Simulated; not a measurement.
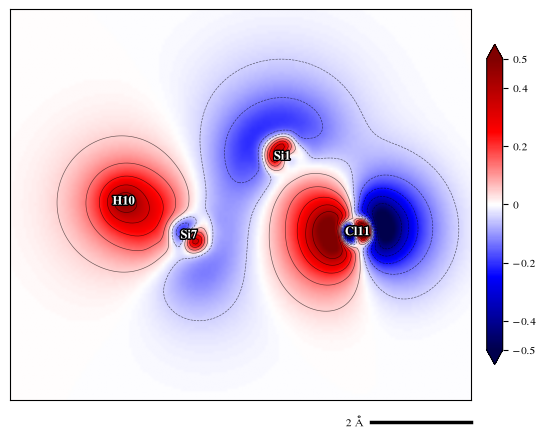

Figure 1: ClH₃Si₂···CH₄. The HOMO−1 on the plane of atoms Si7, Si1 and Cl11 (values in Å⁻³ᐟ²; the overall sign is arbitrary).

Computed with an electronic-structure code, RKS B3LYP/def2-SVP.

| atom | x (Å) | y (Å) | z (Å) |
| --- | --- | --- | --- |
| Si | -0.2035 | -0.5333 | -1.2351 |
| C | 1.5075 | 0.1060 | 1.7932 |
| H | 0.5198 | -0.3669 | 1.8945 |
| H | 2.2493 | -0.4751 | 2.3604 |
| H | 1.4643 | 1.1338 | 2.1802 |
| H | 1.8161 | 0.1278 | 0.7345 |
| Si | -1.1272 | 1.7003 | -0.9069 |
| H | -2.4020 | 1.7799 | -1.6902 |
| H | -1.4440 | 1.9690 | 0.5287 |
| H | -0.2182 | 2.7810 | -1.4038 |
| Cl | -1.7590 | -1.5206 | -0.1745 |

Question: Where does this orbital lie, and at what energy?

Answer: By Hirshfeld shares it lies mainly on Cl11 (about 50 %), Si1 (about 20 %), Si7 (about 15 %) and H10 (about 15 %). Its energy is −8.91 eV.

Time and hardware: the B3LYP/def2-SVP relaxation behind this (11 atoms in its input) took 76 s of wall time on 2 threads of Arm Neoverse N1, with a peak memory of 0.22 GiB. The host was shared with other jobs. The program was a development build.
